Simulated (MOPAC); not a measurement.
# C4H8O2 (butyric acid) at PM6-D3H4

What is the vertical ionisation energy of C4H8O2 (butyric acid) at PM6-D3H4? 

The calculation is run with MOPAC 23.2.5.

4 further runs of the same task are left out: 1 that didn't finish, 3 set aside as unsound or not needed.

**1. The molecule**

C4H8O2 has 14 atoms, charge 0, and is taken as a singlet. SMILES: `CCCC(=O)O`. The shape was relaxed beforehand at PM6-D3H4. This is one conformer, not always the lowest.

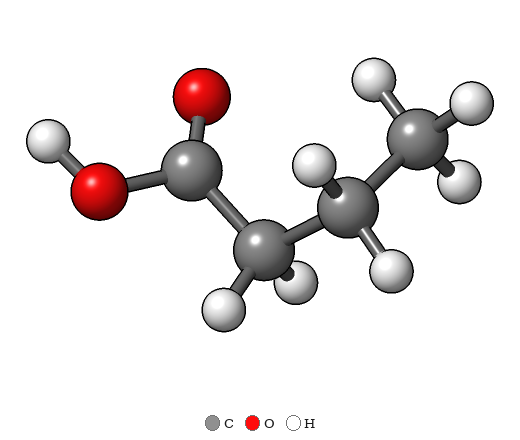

Viewed from a chosen angle; carbon grey, oxygen red, hydrogen white.

**2. Vibrational wavenumbers at PM6-D3H4**

File run.mop:

```
PM6-D3H4 THERMO(200,600,200) CHARGE=0 FORCE AUX(PRECISION=6) T=10M THREADS=1
job C4H8O2
CCCC(=O)O
C     -0.994534 1     0.770281 1     1.265813 1
C     -0.573144 1     0.891218 1    -0.198425 1
C     -0.271497 1    -0.475142 1    -0.839144 1
C      0.979162 1    -1.074174 1    -0.268385 1
O      1.247423 1    -1.444618 1     0.849477 1
O      1.927360 1    -1.197655 1    -1.264824 1
H     -0.230593 1     0.187581 1     1.838139 1
H     -1.971109 1     0.245129 1     1.351410 1
H     -1.087492 1     1.781399 1     1.719681 1
H     -1.395372 1     1.374381 1    -0.781625 1
H      0.338139 1     1.534847 1    -0.271581 1
H     -0.152538 1    -0.352784 1    -1.947216 1
H     -1.115889 1    -1.183909 1    -0.640205 1
H      2.779184 1    -1.593441 1    -0.943762 1
```

On the command line:

```bash
$ mopac run.mop
```

run.out:

```text
MOPAC v23.2.5
PM6-D3H4 CALCULATION RESULTS
[...]
           Empirical Formula: C4 H8 O2  =    14 atoms
      MOLECULAR POINT GROUP   :   C1
[...]
 DIPOLE           X         Y         Z       TOTAL
 POINT-CHG.     1.137    -1.314     1.768     2.479
 HYBRID        -0.027     0.409    -0.518     0.660
 SUM            1.111    -0.905     1.250     1.902
          GRADIENT NORM =   0.12588
[...]
          ZERO POINT ENERGY      67.984 KCAL/MOL
[...]
 FREQUENCY            26.18         C  1 -- C  2         +16.0% (999.0%)      0.0%
[...]
 FREQUENCY           100.97         C  1 -- C  2         +20.6% (565.8%)      0.0%
[...]
 FREQUENCY          2674.35         C  1 -- H  8         +48.5% ( 72.2%)     98.4%
[...]
 FREQUENCY          2762.72         C  3 -- H 13         +49.3% ( 68.3%)     97.6%
[...]
 FREQUENCY          2768.67         C  2 -- H 10         +49.4% ( 68.3%)     98.0%
[...]
 FREQUENCY          2849.94         C  1 -- H  8         +36.4% ( 56.7%)     98.0%
[...]
   TEMP. (K)   PARTITION FUNCTION   H.O.F.    ENTHALPY  HEAT CAPACITY ENTROPY
                                   KCAL/MOL   CAL/MOLE    CAL/K/MOL  CAL/K/MOL
 298.00  VIB.     0.1119D+03                  2735.6915    18.4308    18.5551
         ROT.     0.1586D+06                   888.2803     2.9808    26.7754
         INT.     0.1774D+08                  3623.9718    21.4116    45.3304
         TRA.     0.7995D+27                  1480.4672     4.9680    39.3383
         TOT.                     -102.657    5104.4389    26.3796    84.6687
 200.00  VIB.     0.2431D+02                  1253.6693    12.0002    12.6095
         ROT.     0.8718D+05                   596.1613     2.9808    25.5867
[...]
           FORCE CONSTANT IN CARTESIAN COORDINATES (Millidynes/A)
    ATOM   CHEMICAL       X               Y               Z
   NUMBER   SYMBOL  FORCE CONSTANT  FORCE CONSTANT  FORCE CONSTANT
      1       C        7.039662        6.374135        6.235683
      2       C        7.311588        6.903776        6.505923
      3       C        6.837331        6.987823        6.977233
      4       C       12.424757        4.689154        9.056464
      5       O       10.496593        1.454954        3.282486
      6       O        5.708417        1.444210        4.271771
      7       H        1.187224        1.702182        2.628457
      8       H        1.183526        1.140379        3.227733
      9       H        1.159727        3.719204        0.660817
     10       H        1.150306        1.512919        2.936177
[...]
 * JOB ENDED NORMALLY *
[...]
```

It took 0.4 s on 1 thread of Arm Neoverse N1, shared host.

**3. The doublet cation: a single-point energy at PM6-D3H4**

File input.mop:

```
1SCF DOUBLET DISP CHARGE=1 PM6-D3H4 AUX(PRECISION=9) THREADS=1
C4H8O2 charge 1

C -0.994534 1 0.770281 1 1.265813 1
C -0.573144 1 0.891218 1 -0.198425 1
C -0.271497 1 -0.475142 1 -0.839144 1
C 0.979162 1 -1.074174 1 -0.268385 1
O 1.247423 1 -1.444618 1 0.849477 1
O 1.927360 1 -1.197655 1 -1.264824 1
H -0.230593 1 0.187581 1 1.838139 1
H -1.971109 1 0.245129 1 1.351410 1
H -1.087492 1 1.781399 1 1.719681 1
H -1.395372 1 1.374381 1 -0.781625 1
H 0.338139 1 1.534847 1 -0.271581 1
H -0.152538 1 -0.352784 1 -1.947216 1
H -1.115889 1 -1.183909 1 -0.640205 1
H 2.779184 1 -1.593441 1 -0.943762 1
```

On the command line:

```bash
$ mopac input.mop
```

input.out (excerpt; [...] marks lines left out):

```text
MOPAC v23.2.5
PM6-D3H4 CALCULATION RESULTS
[...]
           Empirical Formula: C4 H8 O2  =    14 atoms
      MOLECULAR POINT GROUP   :   C1
[...]
     SCF FIELD WAS ACHIEVED
[...]
                              SUM =        140.89563 KCAL/MOL = FINAL HEAT OF FORMATION
          TOTAL ENERGY            =      -1172.11520 EV
          ELECTRONIC ENERGY       =      -4410.86425 EV
          CORE-CORE REPULSION     =       3238.74905 EV
          COSMO AREA              =        128.48 SQUARE ANGSTROMS
          COSMO VOLUME            =        116.81 CUBIC ANGSTROMS
          IONIZATION POTENTIAL    =         16.418713 EV
          ALPHA SOMO LUMO (EV)    =        -16.442 -6.423
          BETA  SOMO LUMO (EV)    =        -16.419 -9.998
          NO. OF ALPHA ELECTRONS  =         18
          NO. OF BETA  ELECTRONS  =         17
          MOLECULAR WEIGHT        =         88.1060         POINT GROUP:  C1
[...]
                             CARTESIAN COORDINATES
   1    C       -0.994534000     0.770281000     1.265813000
[...]
              NET ATOMIC CHARGES AND DIPOLE CONTRIBUTIONS
  ATOM NO.   TYPE          CHARGE      No. of ELECS.   s-Pop       p-Pop
    1          C          -0.464635        4.4646     1.09577     3.36886
    2          C          -0.218804        4.2188     1.09415     3.12465
    3          C          -0.294529        4.2945     1.12514     3.16939
    4          C           0.454931        3.5451     1.15103     2.39404
    5          O           0.116707        5.8833     1.87899     4.00430
    6          O          -0.276201        6.2762     1.83413     4.44207
    7          H           0.146810        0.8532     0.85319
    8          H           0.177879        0.8221     0.82212
    9          H           0.194720        0.8053     0.80528
   10          H           0.198884        0.8011     0.80112
   11          H           0.164216        0.8358     0.83578
   12          H           0.231782        0.7682     0.76822
[...]
 DIPOLE           X         Y         Z       TOTAL
 POINT-CHG.     0.770    -1.204    -0.813     1.644
 HYBRID         0.903    -0.637     0.270     1.138
 SUM            1.673    -1.841    -0.542     2.546
[...]
                    (S**2)  =    0.784860
[...]
 * JOB ENDED NORMALLY *
[...]
```

It took 0.06 s on 1 thread of Arm Neoverse N1, shared host.

**4. Outcome**

At PM6-D3H4:

| quantity | value |
| --- | --- |
| run 2, PM6-D3H4: heat of formation | -102.7 kcal/mol |
| run 2, PM6-D3H4: lowest harmonic wavenumber | 26 cm⁻¹ |
| run 2, PM6-D3H4: highest harmonic wavenumber | 2850 cm⁻¹ |
| run 2, PM6-D3H4: zero-point energy | 284.4 kJ/mol |
| doublet cation: total energy | -43.07444 Eh |
| doublet cation: HOMO energy (over α and β) | -16.42 eV |
| doublet cation: LUMO energy (over α and β) | -10.00 eV |
| doublet cation: dispersion energy | -5.79 kJ/mol |
| doublet cation: heat of formation | 140.9 kcal/mol |
| doublet cation: ⟨S²⟩ | 0.785 |
| vertical ionisation energy (to the doublet cation) | 10.561 eV |

The vertical ionisation energy comes to 10.56 eV (244 kcal/mol). All 36 modes (run 2, PM6-D3H4) are real, though the softest (26 cm⁻¹) is within numerical noise.
